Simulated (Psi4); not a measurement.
## Single-point calculation, with input and output: BSiH₅O (charge −1) (part 1 of 2)

The run: single-point calculation of BSiH₅O, charge −1, multiplicity 4, SMILES [BH2-]O[SiH3]. Method and program: PBE0/6-311+G**, UKS (Psi4 1.11).

The geometry is that of the parent species in another charge or spin state. The geometry comes from this level: GFN2-xTB.

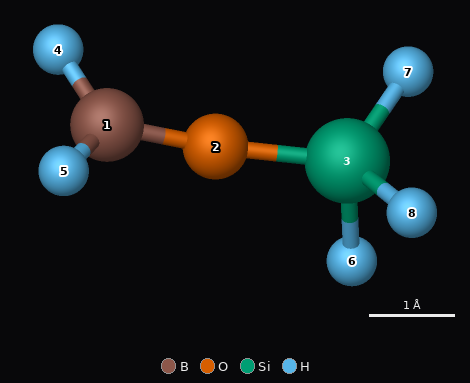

**Figure 1.** The structure as given in the input (ball-and-stick view, seen at a tilt; atoms are numbered from 1 in the order of the input).

The input (run.py):
```python
import psi4

psi4.set_memory(1600000000)
psi4.set_num_threads(1)
psi4.set_output_file('output.dat', False)

geom = psi4.geometry("""
-1 4
B     -0.215950     1.005800    -1.355720
O     -0.107400     0.208020    -0.271140
Si     0.243930    -0.764680     0.931390
H     -0.694960     0.572570    -2.373600
H      0.316150     2.087710    -1.363460
H     -0.992070    -0.493660     1.899930
H      0.083830    -2.226560     0.694170
H      1.366470    -0.389200     1.838420
symmetry c1
no_reorient
no_com
""")

psi4.set_options({
    'basis': '6-311+G**',
    'reference': 'uks',
    'puream': True,
    'e_convergence': 1e-09,
    'd_convergence': 1e-08,
    'scf_type': 'pk',
    'dft_radial_points': 99,
    'dft_spherical_points': 590,
    'maxiter': 200,
})

E, wfn = psi4.energy('PBE0', molecule=geom, return_wfn=True)
psi4.oeprop(wfn, 'MAYER_INDICES', 'DIPOLE', 'MULLIKEN_CHARGES', title='PBE0')
print('E =', round(E, 9))
for k, v in sorted(psi4.core.scalar_variables().items()):
    print(f'{k:45s} {v:18.10f}')
```

Launched with:
```bash
python run.py
```

Output:
```
Psi4 1.11 release

   => Loading Basis Set <=

    Name: 6-311+G**
    Role: ORBITAL
    Keyword: BASIS

         ---------------------------------------------------------
                                   SCF
                              UKS Reference
                        1 Threads,   1525 MiB Core
         ---------------------------------------------------------

  ==> Geometry <==

    Molecular point group: c1
    Full point group: C1

    Geometry (in Angstrom), charge = -1, multiplicity = 4:

       Center              X                  Y                   Z               Mass
    ------------   -----------------  -----------------  -----------------  -----------------
         B           -0.215950000000     1.005800000000    -1.355720000000    11.009305360000
         O           -0.107400000000     0.208020000000    -0.271140000000    15.994914619570
         SI           0.243930000000    -0.764680000000     0.931390000000    27.976926534650
         H           -0.694960000000     0.572570000000    -2.373600000000     1.007825032230
         H            0.316150000000     2.087710000000    -1.363460000000     1.007825032230
         H           -0.992070000000    -0.493660000000     1.899930000000     1.007825032230
         H            0.083830000000    -2.226560000000     0.694170000000     1.007825032230
         H            1.366470000000    -0.389200000000     1.838420000000     1.007825032230

  Running in c1 symmetry.

  Rotational constants: A =      2.01398  B =      0.16940  C =      0.16541 [cm^-1]
  Rotational constants: A =  60377.53234  B =   5078.63077  C =   4958.73409 [MHz]
  Nuclear repulsion =  101.195270419555840

  Charge       = -1
  Multiplicity = 4
  Electrons    = 33
  Nalpha       = 18
  Nbeta        = 15

  ==> Algorithm <==

  SCF Algorithm Type is PK.
  DIIS enabled.
  MOM disabled.
  Fractional occupation disabled.
  Guess Type is SAD.
  Energy threshold   = 1.00e-09
  Density threshold  = 1.00e-08
  Integral threshold = 1.00e-12

  ==> Primary Basis <==

  Basis Set: 6-311+G**
    Blend: 6-311+G**
    Number of shells: 54
    Number of basis functions: 104
    Number of Cartesian functions: 107
    Spherical Harmonics?: true
    Max angular momentum: 2

  ==> DFT Potential <==

   => LibXC <=

    Version 7.1.2

   => Composite Functional: PBE0 <=

    PBE0 Hyb-GGA Exchange-Correlation Functional

    Deriv               =              1
    GGA                 =           TRUE
    Meta                =          FALSE

    Exchange Hybrid     =           TRUE
    MP2 Hybrid          =          FALSE

   => Exchange Functionals <=

    0.7500   Perdew, Burke & Ernzerhof

   => Exact (HF) Exchange <=

    0.2500               HF

   => Correlation Functionals <=

    1.0000   Perdew, Burke & Ernzerhof

   => LibXC Density Thresholds  <==

    XC_HYB_GGA_XC_PBEH:  1.00E-15

   => Molecular Quadrature <=

    Radial Scheme          =       TREUTLER
    Pruning Scheme         =           NONE
    Nuclear Scheme         =       TREUTLER

    Blocking Scheme        =         OCTREE
    BS radius alpha        =              1
    Pruning alpha          =              1
    Radial Points          =             99
    Spherical Points       =            590
    Total Points           =         449082
    Total Blocks           =           3240
    Max Points             =            256
    Max Functions          =            103
    Weights Tolerance      =       1.00E-15

  ==> Integral Setup <==

  Using in-core PK algorithm.
   Calculation information:
      Number of atoms:                   8
      Number of AO shells:              54
      Number of primitives:             93
      Number of atomic orbitals:       107
      Number of basis functions:       104

      Integral cutoff                 1.00e-12
      Number of threads:                 1

  Performing in-core PK
  Using 29817060 doubles for integral storage.
  We computed 987688 shell quartets total.
  Whereas there are 1103355 unique shell quartets.

  ==> DiskJK: Disk-Based J/K Matrices <==

    J tasked:                  Yes
    K tasked:                  Yes
    wK tasked:                  No
    Memory [MiB]:              892
    Schwarz Cutoff:          1E-12

  Cached 20.0% of DFT collocation blocks in 0.202 [GiB].

  Minimum eigenvalue in the overlap matrix is 2.7066310732E-04.
  Reciprocal condition number of the overlap matrix is 3.7620113592E-05.
    Using symmetric orthogonalization.

  ==> Pre-Iterations <==

  SCF Guess: Superposition of Atomic Densities via on-the-fly atomic UHF (no occupation information).

   -------------------------
    Irrep   Nso     Nmo
   -------------------------
     A        104     104
   -------------------------
    Total     104     104
   -------------------------

  ==> Iterations <==

                        Total Energy        Delta E     RMS |[F,P]|

   @UKS iter SAD:  -391.69368552436902   -3.91694e+02   0.00000e+00
   @UKS iter   1:  -391.62941792435549    6.42676e-02   9.27044e-03 DIIS/ADIIS
   @UKS iter   2:  -386.47895132546597    5.15047e+00   2.43547e-02 DIIS/ADIIS
   @UKS iter   3:  -392.07355501747440   -5.59460e+00   3.40166e-03 DIIS/ADIIS
   @UKS iter   4:  -391.97645003112649    9.71050e-02   4.00516e-03 DIIS/ADIIS
   @UKS iter   5:  -392.15886457908420   -1.82415e-01   1.59583e-03 DIIS/ADIIS
   @UKS iter   6:  -392.17669265616985   -1.78281e-02   8.74448e-04 DIIS/ADIIS
   @UKS iter   7:  -392.18460371627003   -7.91106e-03   2.90155e-04 DIIS/ADIIS
   @UKS iter   8:  -392.18543968054246   -8.35964e-04   9.14914e-05 DIIS
   @UKS iter   9:  -392.18558057704951   -1.40897e-04   2.88386e-05 DIIS
   @UKS iter  10:  -392.18561343904759   -3.28620e-05   1.53029e-05 DIIS
   @UKS iter  11:  -392.18562874406490   -1.53050e-05   8.55965e-06 DIIS
   @UKS iter  12:  -392.18563784543142   -9.10137e-06   4.86556e-06 DIIS
   @UKS iter  13:  -392.18564174764873   -3.90222e-06   2.30049e-06 DIIS
   @UKS iter  14:  -392.18564231640698   -5.68758e-07   5.34723e-07 DIIS
   @UKS iter  15:  -392.18564233481283   -1.84058e-08   3.14004e-07 DIIS
   @UKS iter  16:  -392.18564233676585   -1.95303e-09   1.00778e-07 DIIS
   @UKS iter  17:  -392.18564233770775   -9.41895e-10   5.57078e-08 DIIS
   @UKS iter  18:  -392.18564233813652   -4.28770e-10   2.95193e-08 DIIS
   @UKS iter  19:  -392.18564233833058   -1.94063e-10   1.83851e-08 DIIS
   @UKS iter  20:  -392.18564233841340   -8.28209e-11   9.95913e-09 DIIS
  Energy and wave function converged.

  ==> Post-Iterations <==

   Electrons on quadrature grid:
      Nalpha   =   18.0000048970 ; deviation = 4.897e-06
      Nbeta    =   15.0000001380 ; deviation = 1.380e-07
      Ntotal   =   33.0000050350 ; deviation = 5.035e-06

   @Spin Contamination Metric:   6.121599411E-03
   @S^2 Expected:                3.750000000E+00
   @S^2 Observed:                3.756121599E+00
   @S   Expected:                1.500000000E+00
   @S   Observed:                1.500000000E+00

    Orbital Energies [Eh]
    ---------------------

    Alpha Occupied:

       1A    -66.110840     2A    -19.128244     3A     -6.650903
       4A     -5.195464     5A     -3.532254     6A     -3.528412
       7A     -3.528158     8A     -0.957697     9A     -0.517589
      10A     -0.368134    11A     -0.357759    12A     -0.327199
      13A     -0.315030    14A     -0.238403    15A     -0.198945
      16A     -0.164271    17A      0.011812    18A      0.069279

    Alpha Virtual:

      19A      0.112966    20A      0.124750    21A      0.135762
      22A      0.148214    23A      0.157691    24A      0.166465
      25A      0.176129    26A      0.186172    27A      0.223411
      28A      0.236555    29A      0.253463    30A      0.286454
      31A      0.315031    32A      0.341081    33A      0.345459
      34A      0.364589    35A      0.377464    36A      0.393879
      37A      0.395597    38A      0.414437    39A      0.493781
      40A      0.508025    41A      0.514868    42A      0.528705
      43A      0.582365    44A      0.595492    45A      0.615955
      46A      0.668222    47A      0.679982    48A      0.730544
      49A      0.775420    50A      0.781921    51A      0.832841
      52A      0.886473    53A      0.978562    54A      0.994208
      55A      1.088003    56A      1.109388    57A      1.198611
      58A      1.213178    59A      1.255662    60A      1.281286
      61A      1.339375    62A      1.378048    63A      1.454619
      64A      1.469272    65A      1.473664    66A      1.508182
      67A      1.587374    68A      1.615696    69A      1.666553
      70A      1.723993    71A      1.742113    72A      1.777484
      73A      1.787024    74A      1.829361    75A      1.885983
      76A      2.035822    77A      2.063234    78A      2.109217
      79A      2.131042    80A      2.200881    81A      2.267621
      82A      2.312556    83A      2.644403    84A      2.653465
      85A      2.723440    86A      2.766864    87A      2.787687
      88A      2.821855    89A      2.886606    90A      2.945509
      91A      3.110241    92A      3.232050    93A      3.400350
      94A      3.771786    95A      5.112602    96A      5.122320
      97A      5.492785    98A      5.948324    99A     11.570893
     100A     11.644929   101A     11.824193   102A     14.959915
     103A     50.070754   104A    141.590092

    Beta Occupied:

       1A    -66.110326     2A    -19.111535     3A     -6.642822
       4A     -5.194666     5A     -3.531514     6A     -3.528173
       7A     -3.526660     8A     -0.916661     9A     -0.497002
      10A     -0.333317    11A     -0.290041    12A     -0.286303
      13A     -0.281337    14A     -0.202898    15A     -0.154139

    Beta Virtual:
```

Timing: the Psi4 run behind this (8 atoms in its input) took 33 s on one thread of AMD EPYC 9R45 (Zen 5). The host was shared, so the time is rough.
